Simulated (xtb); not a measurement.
## Calculation of the molecule and its ions, with input and output: GaH3S2O

System: GaH3S2O.
Method: GFN2-xTB, ALPB solvent toluene (xtb 6.7.1 later snapshot).

The geometry comes from this level: PBE0-D4/def2-TZVP.

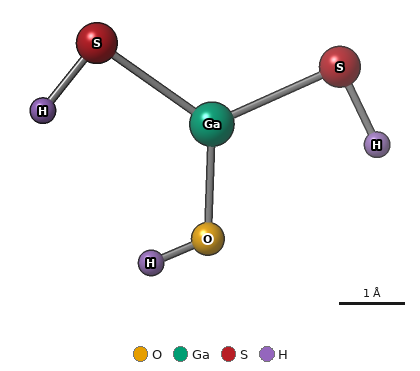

Figure 1. The structure as given in the input (ball-and-stick view, seen at a tilt). Sticks mark near contacts. Bond lengths as drawn: Ga–O 1.78 Å, Ga–S 2.18 to 2.20 Å, H–O 0.96 Å and H–S 1.34 Å.

Input (geo.gen):
```
7 C
 O Ga S H
   1  1     -1.34590000      0.63210000      0.19020000
   2  2      0.26380000     -0.12600000      0.09290000
   3  3      1.25050000     -0.52460000      2.00050000
   4  3      1.23260000     -0.64460000     -1.80850000
   5  4     -1.76580000      0.79640000     -0.65650000
   6  4      0.21200000     -0.01830000      2.68870000
   7  4      0.21390000     -0.18290000     -2.55310000
```

Launched with:
```bash
xtb geo.gen --molden --gfn 2 --vomega --alpb toluene reference | tee geo.out
```

Log:
```
* xtb version 6.7.1
   ID    Z sym.   atoms
    1    8 O      1
    2   31 Ga     2
    3   16 S      3, 4
    4    1 H      5-7

           -------------------------------------------------
          |                Calculation Setup                |
           -------------------------------------------------

          program call               : xtb geo.gen --molden --gfn 2 --vomega --alpb toluene reference
          coordinate file            : geo.gen
          omp threads                :                     1

           -------------------------------------------------
          |                 G F N 2 - x T B                 |
           -------------------------------------------------

      * Hamiltonian:
        H0-scaling (s, p, d)           1.850000    2.230000    2.230000
        zeta-weighting                 0.500000
      * Dispersion:
        s8                             2.700000
        a1                             0.520000
        a2                             5.000000
        s9                             5.000000
      * Repulsion:
        kExp                           1.500000    1.000000
        rExp                           1.000000
      * Coulomb:
        alpha                          2.000000
        third order                    shell-resolved
        anisotropic                    true
        a3                             3.000000
        a5                             4.000000
        cn-shift                       1.200000
        cn-exp                         4.000000
        max-rad                        5.000000

      * Solvation model:               ALPB
        Solvent                        toluene
        Parameter file                 internal GFN2-xTB/ALPB
        Dielectric constant                7.0000E+00
        Reference state                gsolv=reference [X=1]
        Free energy shift                  1.1155E-03 Eh       7.0001E-01 kcal/mol
        Temperature                        2.9815E+02 K
        Density                            8.6700E-01 kg/L
        Solvent mass                       7.8110E+01 g/mol
        Interaction kernel             P16
        Born radius scaling (c1)           1.7172E+00
        Born radii integrator          GBOBC
        Born offset                        0.0000E+00 a0       0.0000E+00 AA
        H-bond correction              false
        Ion screening                  false
        Surface tension                    1.0000E-05 Eh       1.5569E+01 dyn/cm
        Grid points                               230 per atom

          ...................................................
          :                      SETUP                      :
          :.................................................:
          :  # basis functions                  37          :
          :  # atomic orbitals                  34          :
          :  # shells                           14          :
          :  # electrons                        24          :
          :  max. iterations                   250          :
          :  Hamiltonian                  GFN2-xTB          :
          :  restarted?                      false          :
          :  GBSA solvation                   true          :
          :  PC potential                    false          :
          :  electronic temp.          300.0000000     K    :
          :  accuracy                    1.0000000          :
          :  -> integral cutoff          0.2500000E+02      :
          :  -> integral neglect         0.1000000E-07      :
          :  -> SCF convergence          0.1000000E-05 Eh   :
          :  -> wf. convergence          0.1000000E-03 e    :
          :  Broyden damping             0.4000000          :
          :  net charge                          0          :
          :  unpaired electrons                  0          :
          ...................................................

 iter      E             dE          RMSdq      gap      omega  full diag
   1    -13.4404614 -0.134405E+02  0.102E+01    3.88       0.0  T
   2    -13.4470275 -0.656610E-02  0.617E+00    3.59       1.0  T
   3    -13.4478404 -0.812905E-03  0.134E+00    3.41       1.0  T
   4    -13.4479731 -0.132699E-03  0.853E-01    3.42       1.0  T
   5    -13.4479943 -0.212274E-04  0.125E-01    3.46       1.0  T
   6    -13.4479971 -0.278286E-05  0.522E-02    3.46       1.0  T
   7    -13.4479972 -0.943850E-07  0.150E-02    3.46       2.5  T
   8    -13.4479971  0.975432E-07  0.138E-02    3.46       2.7  T
   9    -13.4479973 -0.202675E-06  0.637E-03    3.46       5.9  T
  10    -13.4479974 -0.840564E-07  0.107E-03    3.46      35.3  T
  11    -13.4479974 -0.249239E-08  0.188E-04    3.46     200.8  T
  12    -13.4479974 -0.632632E-10  0.541E-05    3.46     698.7  T

   *** convergence criteria satisfied after 12 iterations ***

         #    Occupation            Energy/Eh            Energy/eV
      -------------------------------------------------------------
         1        2.0000           -0.7349851             -20.0000
       ...           ...                  ...                  ...
         6        2.0000           -0.5185525             -14.1105
         7        2.0000           -0.5093090             -13.8590
         8        2.0000           -0.4891436             -13.3103
         9        2.0000           -0.4685427             -12.7497
        10        2.0000           -0.4349436             -11.8354
        11        2.0000           -0.4184163             -11.3857
        12        2.0000           -0.4162173             -11.3258 (HOMO)
        13                         -0.2891318              -7.8677 (LUMO)
        14                         -0.1843700              -5.0170
        15                         -0.1744625              -4.7474
        16                         -0.1494125              -4.0657
        17                         -0.0748216              -2.0360
       ...                                ...                  ...
        34                          1.5931160              43.3509
      -------------------------------------------------------------
                  HL-Gap            0.1270855 Eh            3.4582 eV
             Fermi-level           -0.3526745 Eh           -9.5968 eV

 SCC (total)                   0 d,  0 h,  0 min,  0.005 sec
 SCC setup                      ...        0 min,  0.000 sec (  3.186%)
 Dispersion                     ...        0 min,  0.000 sec (  0.472%)
 classical contributions        ...        0 min,  0.000 sec (  0.118%)
 integral evaluation            ...        0 min,  0.001 sec ( 14.369%)
 iterations                     ...        0 min,  0.003 sec ( 58.479%)
 molecular gradient             ...        0 min,  0.001 sec ( 22.041%)
 printout                       ...        0 min,  0.000 sec (  1.105%)

         :::::::::::::::::::::::::::::::::::::::::::::::::::::
         ::                     SUMMARY                     ::
         :::::::::::::::::::::::::::::::::::::::::::::::::::::
         :: total energy             -13.398452588239 Eh    ::
         :: w/o Gsasa/hb/shift       -13.388341225723 Eh    ::
         :: gradient norm              0.024129014414 Eh/a0 ::
         :: HOMO-LUMO gap              3.458171562376 eV    ::
         ::.................................................::
         :: SCC energy               -13.447993109994 Eh    ::
         :: -> isotropic ES            0.049595176266 Eh    ::
         :: -> anisotropic ES         -0.002331378839 Eh    ::
         :: -> anisotropic XC          0.002886164929 Eh    ::
         :: -> dispersion             -0.004611434020 Eh    ::
         :: -> Gsolv                  -0.012305594539 Eh    ::
         ::    -> Gelec               -0.002194232023 Eh    ::
         ::    -> Gsasa               -0.011226899531 Eh    ::
         ::    -> Ghb                  0.000000000000 Eh    ::
         ::    -> Gshift               0.001115537015 Eh    ::
         :: repulsion energy           0.049540521755 Eh    ::
         :: add. restraining           0.000000000000 Eh    ::
         :: total charge              -0.000000000000 e     ::
         :::::::::::::::::::::::::::::::::::::::::::::::::::::

           -------------------------------------------------
          |        vertical delta SCC IP calculation        |
           -------------------------------------------------

 iter      E             dE          RMSdq      gap      omega  full diag
   1    -12.9758923 -0.129759E+02  0.536E+00    3.46       0.0  T
   2    -12.9401650  0.357273E-01  0.639E+00    3.48       1.0  T
   3    -12.9505964 -0.104314E-01  0.548E+00    3.71       1.0  T
   4    -12.9518957 -0.129930E-02  0.509E+00    3.93       1.0  T
   5    -12.9674940 -0.155983E-01  0.371E+00    3.98       1.0  T
   6    -12.9867603 -0.192662E-01  0.351E-01    4.03       1.0  T
   7    -12.9862488  0.511489E-03  0.634E-01    4.03       1.0  T
   8    -12.9864770 -0.228278E-03  0.492E-01    4.03       1.0  T
   9    -12.9868145 -0.337427E-03  0.414E-02    4.03       1.0  T
  10    -12.9868158 -0.128151E-05  0.281E-02    4.03       1.3  T
  11    -12.9868163 -0.538342E-06  0.177E-02    4.03       2.1  T
  12    -12.9868167 -0.428159E-06  0.168E-03    4.03      22.5  T
  13    -12.9868167  0.401242E-08  0.228E-03    4.03      16.6  T
  14    -12.9868167 -0.525487E-08  0.119E-03    4.03      31.7  T
  15    -12.9868167 -0.196639E-08  0.105E-04    4.03     359.5  T
  16    -12.9868167  0.115463E-11  0.998E-05    4.03     378.8  T
     SCC iter.                  ...        0 min,  0.003 sec
     gradient                   ...        0 min,  0.001 sec
------------------------------------------------------------------------
empirical IP shift (eV):    4.8455
delta SCC IP (eV):    7.7039
------------------------------------------------------------------------
           -------------------------------------------------
          |        vertical delta SCC EA calculation        |
           -------------------------------------------------

 iter      E             dE          RMSdq      gap      omega  full diag
   1    -13.6698282 -0.136698E+02  0.113E+01    2.94       0.0  T
   2    -13.6904437 -0.206155E-01  0.810E+00    2.35       1.0  T
   3    -13.6933439 -0.290016E-02  0.194E+00    2.14       1.0  T
   4    -13.6952735 -0.192960E-02  0.978E-01    2.12       1.0  T
   5    -13.6954792 -0.205686E-03  0.355E-01    2.20       1.0  T
   6    -13.6954862 -0.702195E-05  0.112E-01    2.20       1.0  T
   7    -13.6954870 -0.781590E-06  0.280E-02    2.20       1.3  T
   8    -13.6954871 -0.120551E-06  0.897E-03    2.20       4.2  T
   9    -13.6954871 -0.120126E-07  0.410E-03    2.20       9.2  T
  10    -13.6954871 -0.285806E-08  0.515E-04    2.20      73.5  T
  11    -13.6954871 -0.431211E-10  0.471E-04    2.20      80.2  T
     SCC iter.                  ...        0 min,  0.002 sec
     gradient                   ...        0 min,  0.001 sec
------------------------------------------------------------------------
empirical EA shift (eV):    4.8455
delta SCC EA (eV):    1.8890
------------------------------------------------------------------------

------------------------------------------------------------------------
Calculation of global electrophilicity index (IP+EA)²/(8·(IP-EA))
Global electrophilicity index (eV):    1.9782
------------------------------------------------------------------------
           -------------------------------------------------
          |                Property Printout                |
           -------------------------------------------------

    * Orbital Energies and Occupations

         #    Occupation            Energy/Eh            Energy/eV
      -------------------------------------------------------------
         1        2.0000           -0.6585091             -17.9189
         2        2.0000           -0.6553416             -17.8328
         3        2.0000           -0.6298983             -17.1404
         4        2.0000           -0.5145541             -14.0017
         5        2.0000           -0.4610452             -12.5457
         6        2.0000           -0.4511727             -12.2770
         7        2.0000           -0.4423342             -12.0365
         8        2.0000           -0.4131776             -11.2431
         9        2.0000           -0.3896616             -10.6032
        10        2.0000           -0.3566904              -9.7060
        11        2.0000           -0.3473759              -9.4526
        12        2.0000           -0.3446250              -9.3777
        13        1.0000           -0.2048473              -5.5742 (HOMO)
        14                         -0.1239610              -3.3731 (LUMO)
        15                         -0.1141858              -3.1072
        16                         -0.0841335              -2.2894
        17                         -0.0055604              -0.1513
        18                          0.0117610               0.3200
        19                          0.0238133               0.6480
        20                          0.0274948               0.7482
        21                          0.0326826               0.8893
        22                          0.0330262               0.8987
        23                          0.0547500               1.4898
        24                          0.0858314               2.3356
       ...                                ...                  ...
        34                          1.6701561              45.4473
      -------------------------------------------------------------
                  HL-Gap            0.0808863 Eh            2.2010 eV
             Fermi-level           -0.2195701 Eh           -5.9748 eV

     #   Z          covCN         q      C6AA      α(0)
     1   8          1.561    -0.570    24.510     6.680
     2  31          2.495    -0.011   219.077    33.193
     3  16          1.788    -0.485   162.836    21.478
     4  16          1.788    -0.499   163.485    21.521
     5   1          0.813     0.269     0.822     1.423
     6   1          0.922     0.151     1.385     1.841
     7   1          0.922     0.145     1.429     1.869

 Mol. C6AA /au·bohr⁶  :       2311.507337
 Mol. C8AA /au·bohr⁸  :     133748.072315
 Mol. α(0) /au        :         88.004992

Wiberg/Mayer (AO) data.
largest (>0.10) Wiberg bond orders for each atom

 ---------------------------------------------------------------------------
     #   Z sym  total        # sym  WBO       # sym  WBO       # sym  WBO
 ---------------------------------------------------------------------------
     1   8      2.077 --     2      1.096     5      0.886
     2  31      3.240 --     1      1.096     3      1.016     4      0.976
     3  16      2.081 --     2      1.016     6      0.913     4      0.101
     4  16      2.050 --     2      0.976     7      0.912     3      0.101
     5   1      0.928 --     1      0.886
     6   1      0.977 --     3      0.913
     7   1      0.979 --     4      0.912
 ---------------------------------------------------------------------------

Topologies differ in total number of bonds
Writing topology from bond orders to xtbtopo.mol

MOs/occ written to file <molden.input>

molecular dipole:
                 x           y           z       tot (Debye)
 q only:       -1.643       0.760      -0.602
   full:       -2.228       1.029      -0.751       6.523
molecular quadrupole (traceless):
                xx          xy          yy          xz          yz          zz
 q only:       -2.783       4.368       4.207       1.934      -1.181      -1.424
  q+dip:       -1.861       6.288       8.290       1.813      -1.466      -6.430
   full:       -1.629       5.258       6.778       2.287      -1.581      -5.149

           -------------------------------------------------
          | TOTAL ENERGY              -13.645942277807 Eh   |
          | GRADIENT NORM               0.093038697782 Eh/α |
          | HOMO-LUMO GAP               2.201029056568 eV   |
           -------------------------------------------------

------------------------------------------------------------------------
------------------------------------------------------------------------
 total:
 *  cpu-time:     0 d,  0 h,  0 min,  0.020 sec
 * ratio c/w:     1.000 speedup
 SCF:
 *  cpu-time:     0 d,  0 h,  0 min,  0.013 sec
 * ratio c/w:     1.000 speedup
```

Standard error:
```
normal termination of xtb
```

Key numbers:

```csv
quantity,value
outcome,converged
electrons treated,24
total energy,−13.398453 hartree
dispersion energy,−0.004611 hartree
solvation energy,−0.012306 hartree
basis functions,37
hardware,"1 thread of Arm Neoverse V2, 24 GiB of memory available, shared host"
peak memory,0.076 GiB
```
